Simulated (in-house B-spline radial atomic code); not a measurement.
U⁴¹⁺ (Z = 92, 51 electrons) in the configuration [Ne] 3s1 3p6 3d10 4s2 4p6 4d10 4f6 (open shells shared over both j by 2j + 1). Level of theory: Dirac-Hartree-Fock, average of configuration, Fermi nucleus, basis-set limit. Computed with an in-house B-spline radial code.

Wanted: the number of electrons inside radius r (solid) and the radial density 4πr²ρ (dashed).

The count levels off at 51 electrons. Half of them lie within 0.176 bohr, 90 % within 0.406 bohr and 99 % within 0.576 bohr. The radial density has minima at 0.018, 0.075 and 0.21 bohr, where the count stands at 2.1, 10.9 and 28.9; these part the shells that the density resolves.

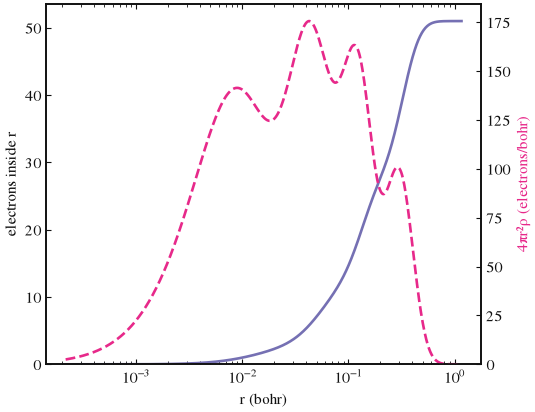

The calculation behind this took 0.72 s of wall time on one thread (processor not recorded).
